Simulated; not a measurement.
BH2OCl3: several calculations on one system

### Relaxation

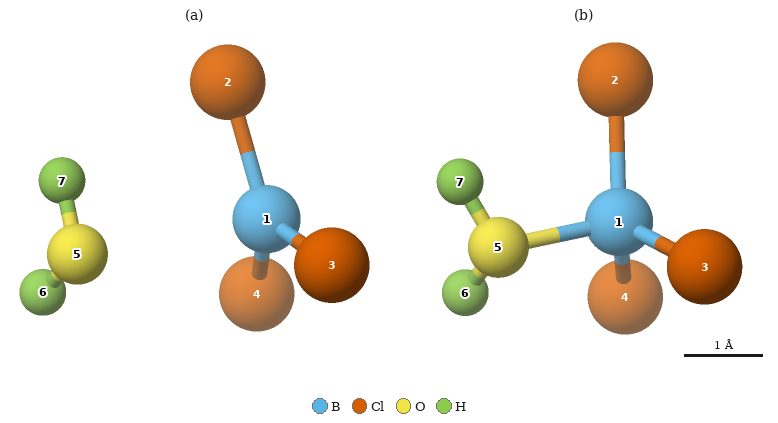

The structure of BH2OCl3 before (left) and after (right) a relaxation, at one scale.

Style: ball-and-stick. Shown at a tilt.

The run was meant to prepare an end point of a later path (reaction) calculation, from a guessed geometry; whether the relaxed structure still is that end point isn't judged here.

These are results of an electronic-structure code, RKS B3LYP-D4/def2-mTZVP, not measurements. Set-up: no spin polarisation; force threshold 0.03 eV/Å; at most 50 steps.

> Summarise the run.

The largest move after the best rigid fit is that of B1, 0.49 Å. Largest moves by element: B 0.49 Å, O 0.45 Å, H 0.44 Å, Cl 0.27 Å. Some distances before and after: B1–O5 2.607 → 1.673 Å, B1–Cl4 1.756 → 1.837 Å, B1–Cl3 1.743 → 1.806 Å, O5–H7 0.985 → 0.976 Å. New bonds form, among them: B1–O5 (2.61 → 1.67 Å). Bond angles that change, for instance: Cl3–B1–Cl4 121.5° → 115.0°, Cl2–B1–Cl3 119.2° → 115.0°, Cl2–B1–Cl4 118.4° → 114.6°. The energy falls by 0.231 eV in 10 accepted moves (11 points after the start). The largest force component goes from 0.98 to 0.011 eV/Å. The line search rejected the trial step at point 1 of the run, counted from 0.

Limits of the set-up: the start holds two separate molecules, 2.6 Å apart at their closest, whose relative position is a soft coordinate.

### Relaxation

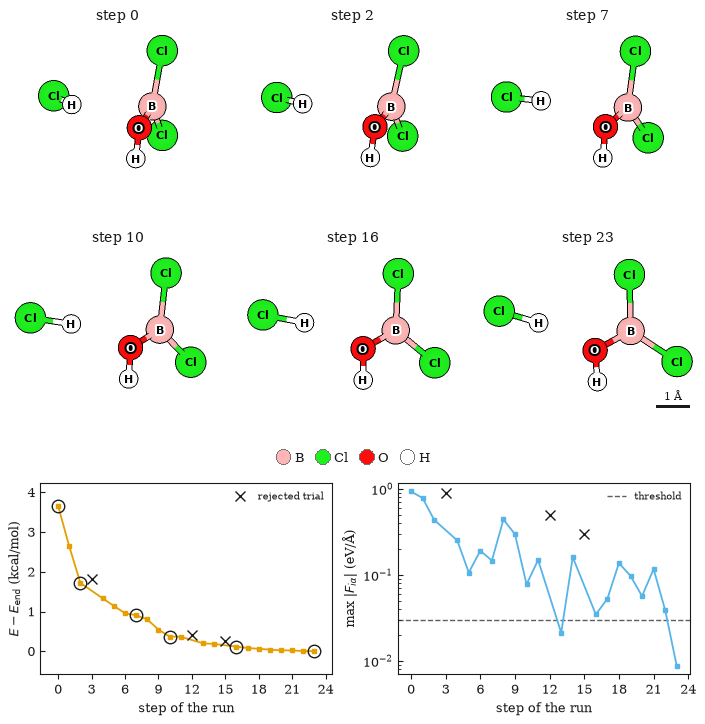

Frames of a relaxation of BH₂OCl₃, marked on the history of the run. A ball-and-stick model, seen at a tilt.

The run was meant to prepare an end point of a later path (reaction) calculation, from a guessed geometry; whether the relaxed structure still is that end point isn't judged here.

The calculation used an electronic-structure code, RKS B3LYP-D4/def2-mTZVP.

The input:
```yaml
crystal:
  periodic: [false, false, false]
  atoms:
    - { symbol: B, position_ang: [0.036471, -0.523146, -0.501247] }
    - { symbol: Cl, position_ang: [-0.1257, 0.084655, 2.503857] }
    - { symbol: Cl, position_ang: [1.548184, 0.340878, -0.721354] }
    - { symbol: Cl, position_ang: [-1.504913, 0.173431, -1.02874] }
    - { symbol: O, position_ang: [0.096917, -1.80162, 0.013894] }
    - { symbol: H, position_ang: [-0.774263, -2.219011, 0.067454] }
    - { symbol: H, position_ang: [0.372804, -1.084787, 2.086836] }
basis:
  gaussian: { orbitals: def2-mTZVP }
hamiltonian:
  xc: b3lyp
  dispersion: d4
relax:
  f_tol: 0.03
  max_steps: 50
```

Command:
```bash
dft run input.yaml --threads 4 --pin off --max-ram 5120MiB --backend cpu --events-out ev --progress --plain --runs-dir out
```

What happens along the run?

Answer. Cl4 moves most after the best rigid fit: 1.65 Å. By element the largest moves are Cl 1.65 Å, O 0.91 Å, H 0.62 Å, B 0.31 Å. Near-neighbour distances that change, for instance: Cl2–H7 1.338 → 1.305 Å, B1–O5 1.380 → 1.351 Å. Bond angles that change, for instance: B1–O5–H6 112.4° → 114.9°. After 20 accepted moves (23 points after the start) the energy has fallen by 3.66 kcal/mol. The largest force component goes from 0.94 to 0.0088 eV/Å. The line search rejected the trial steps at points 3, 12, 15 of the run, counted from 0. The forces were under the threshold at step 13 (counted from 0), but the run went on from there. The run took 18 s on 4 threads of AMD EPYC 9R45 96-Core Processor (Zen 5), on a shared host, peak memory 0.28 GiB. From step 0 to 2: Cl2 moves most (0.39 Å), energy −1.94 kcal/mol. From step 2 to 7: Cl4 moves most (0.35 Å), energy −0.81 kcal/mol. From step 7 to 10: Cl4 moves most (0.46 Å), energy −0.54 kcal/mol. From step 10 to 16: Cl4 moves most (0.35 Å), energy −0.26 kcal/mol. From step 16 to 23: Cl4 moves most (0.40 Å), energy −0.11 kcal/mol.

```tsv
step	E − E(0), kcal/mol	largest force component, eV/Å	note
0	0.00	0.9375	
1	-1.02	0.7864	
2	-1.94	0.4385	
3	-1.85	0.9053	rejected
4	-2.33	0.2526	
5	-2.52	0.1071	
6	-2.70	0.1919	
7	-2.75	0.1473	
8	-2.86	0.4428	
9	-3.11	0.2984	
10	-3.29	0.0779	
11	-3.29	0.1495	
12	-3.25	0.5026	rejected
13	-3.46	0.0214	
14	-3.47	0.1614	
15	-3.39	0.3030	rejected
16	-3.54	0.0348	
17	-3.57	0.0531	
18	-3.59	0.1379	
19	-3.62	0.0978	
20	-3.63	0.0570	
21	-3.63	0.1173	
22	-3.65	0.0392	
23	-3.66	0.0088
```

Limits of the set-up: the start holds two separate molecules, 2.2 Å apart at their closest, whose relative position is a soft coordinate.

### Path

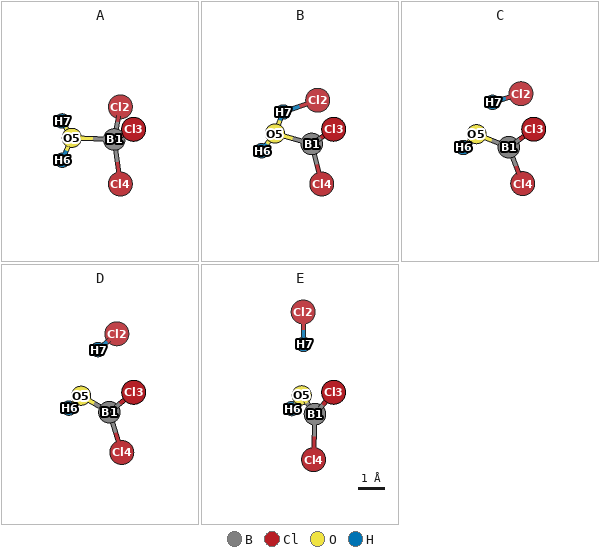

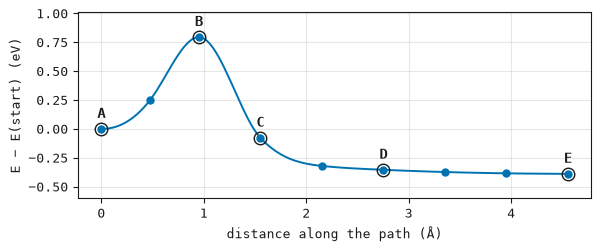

A search for the minimum-energy path of BH$_{2}$OCl$_{3}$ by the nudged elastic band. Images are numbered from 0 (start) to 8 (end). Frames A to E are images 0, 2, 3, 5, 8. The picture is a ball-and-stick view, seen at a tilt.

These are results of RKS B3LYP-D4/def2-mTZVP, not measurements. Run with 7 movable images; climbing image; force threshold 0.03 eV/Å; iteration limit 60; starting path through a guess of the saddle point.

**Describe the mechanism and the energy profile.**

Forward barrier 0.80 eV, backward barrier 1.18 eV, with image 2 at the top; the reaction energy is −0.39 eV. Breaking: B1–Cl2 (1.84 → 2.37 at the top → 4.29 Å), O5–H7 (0.98 → 1.19 at the top → 1.99 Å). Forming: Cl2–H7 (2.51 → 1.60 at the top → 1.30 Å). The band is converged. At the top, the vibrational analysis gives one imaginary mode (1055i cm⁻¹), as a transition state must have.
